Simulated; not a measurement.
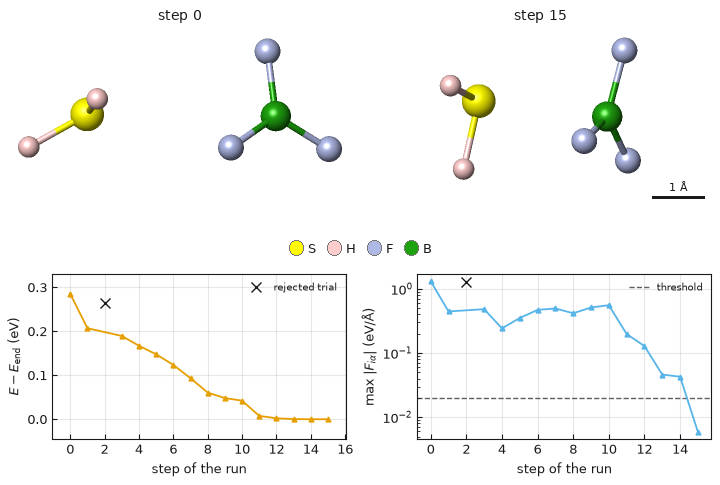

First and last geometry of a relaxation of BH₂SF₃, with the history of the run. A ball-and-stick model, seen from a free direction.

The run prepares the start of a later molecular dynamics calculation, from a guessed geometry.

The calculation used RKS PBE-D4/def2-SVP.

The input:
```yaml
crystal:
  periodic: [false, false, false]
  atoms:
    - { symbol: S, position_ang: [0.576, 0.2107, -2.0955] }
    - { symbol: H, position_ang: [0.2463, -0.4838, -3.179] }
    - { symbol: H, position_ang: [-0.6832, 0.2658, -1.681] }
    - { symbol: F, position_ang: [0.7084, -0.5221, 2.6724] }
    - { symbol: B, position_ang: [-0.0286, 0.001, 1.7373] }
    - { symbol: F, position_ang: [-0.0359, 1.287, 1.5507] }
    - { symbol: F, position_ang: [-0.783, -0.7585, 0.995] }
basis:
  gaussian: { orbitals: def2-SVP }
hamiltonian:
  xc: pbe
  dispersion: d4
relax:
  f_tol: 0.02
  max_steps: 40
```

Launched with:
```bash
dft run input.yaml --threads 1 --pin off --max-ram 2048MiB --backend cpu --events-out ev --progress --plain --runs-dir out
```

**What do the curves and the structures tell?**

It converged. H2 moves most after the best rigid fit: 1.52 Å. Largest moves by element: H 1.52 Å, F 1.34 Å, S 0.68 Å, B 0.56 Å. Some distances before and after: S1–B5 3.886 → 2.726 Å, B5–F7 1.303 → 1.336 Å, S1–H2 1.329 → 1.362 Å, B5–F6 1.299 → 1.332 Å. Over 14 accepted moves (15 points after the start) the energy falls by 0.285 eV. Largest force component: 1.3 eV/Å at the start, 0.0059 eV/Å at the end. The line search rejected the trial step at point 2 of the run, counted from 0. Cost: 32 s on 1 thread of AMD EPYC 7B13 (Zen 3) (shared host), peak memory 0.15 GiB.

Limits of the set-up: the start holds two separate molecules, 2.9 Å apart at their closest, whose relative position is a soft coordinate.
